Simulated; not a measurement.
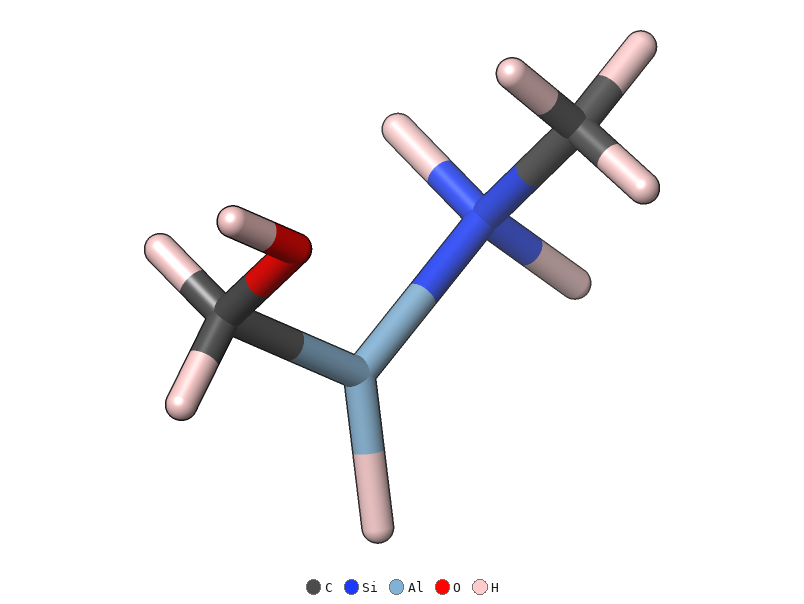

The picture shows the input geometry.

Input:

```yaml
crystal:
  periodic: [false, false, false]
  atoms:
    - {symbol: C, position_ang: [-1.115100, 1.678900, 0.745300]}
    - {symbol: Si, position_ang: [0.391400, 0.938900, 1.397100]}
    - {symbol: Al, position_ang: [0.552900, -1.243200, 0.523300]}
    - {symbol: C, position_ang: [0.722600, -1.507800, -1.436000]}
    - {symbol: O, position_ang: [-0.517200, -1.009300, -2.020400]}
    - {symbol: H, position_ang: [-1.257900, 2.770900, 1.129700]}
    - {symbol: H, position_ang: [-1.089700, 1.759000, -0.370600]}
    - {symbol: H, position_ang: [-2.003000, 1.140700, 1.042000]}
    - {symbol: H, position_ang: [0.339200, 0.909500, 2.908300]}
    - {symbol: H, position_ang: [1.560500, 1.737500, 0.999800]}
    - {symbol: H, position_ang: [0.627500, -2.497500, 1.546200]}
    - {symbol: H, position_ang: [0.748100, -2.599600, -1.622700]}
    - {symbol: H, position_ang: [1.490400, -0.963000, -1.851200]}
    - {symbol: H, position_ang: [-0.462800, -1.144300, -2.962100]}
basis:
  gaussian: {orbitals: def2-SVP}
hamiltonian: {xc: pbe, dispersion: d4}
relax: {f_tol: 0.03, max_steps: 200}
```

It was started with:

```sh
dft run in.yaml --threads 4 --pin off --events-out ev --progress --plain --max-ram 10444MiB
```

Result (its end):

```
mean field -18720.52968876 eV, -687.9667768312 hartree, gradient 2.2e-5 eV, S^2 0.000000; 1 other end points of the search recorded, 0 dependent functions left out
the calculation of the forces begins
reference -18720.52973401 eV, -687.9667784939 hartree; 28, 28 occupied and 95, 95 virtual orbitals, 1370 factors
Total energy: -18720.81102964 eV, -687.9771159178 hartree
Atom 0 at    -1.190856     1.688103     0.631714 Å, force     0.003050     0.001315    -0.005917 eV/Å
Atom 1 at     0.355552     0.888218     1.402923 Å, force     0.002353    -0.007493     0.007725 eV/Å
Atom 2 at     0.676575    -1.414965     0.595865 Å, force     0.000755    -0.001490     0.015567 eV/Å
Atom 3 at     0.738355    -1.523287    -1.399297 Å, force    -0.012735    -0.003099     0.010417 eV/Å
Atom 4 at    -0.439580    -0.738976    -1.682070 Å, force    -0.013117     0.007822    -0.007297 eV/Å
Atom 5 at    -1.225179     2.776959     0.833159 Å, force     0.003381     0.016949     0.003490 eV/Å
Atom 6 at    -1.172711     1.512274    -0.461329 Å, force    -0.002927    -0.003758    -0.013536 eV/Å
Atom 7 at    -2.114456     1.229001     1.036949 Å, force    -0.008606    -0.008469     0.001749 eV/Å
Atom 8 at     0.313552     1.023876     2.908389 Å, force     0.004111    -0.006893    -0.000259 eV/Å
Atom 9 at     1.572261     1.676147     0.956211 Å, force     0.001342     0.000353     0.001416 eV/Å
Atom 10 at     0.768649    -2.746030     1.496794 Å, force     0.006748     0.004228    -0.001064 eV/Å
Atom 11 at     0.650835    -2.567162    -1.787882 Å, force     0.000729    -0.007835    -0.000208 eV/Å
Atom 12 at     1.660037    -1.088278    -1.859364 Å, force     0.008820     0.008610    -0.007636 eV/Å
Atom 13 at    -0.606134    -0.745179    -2.643361 Å, force     0.006094    -0.000239    -0.004448 eV/Å
Dipole moment:    -0.003328    -0.130149    -0.462704 e Å
```

Timing: the run behind this (14 atoms in its input) needed 13 s of wall time on 4 threads of Arm Neoverse V1. The host was shared, so the time is rough. The program was a development build.
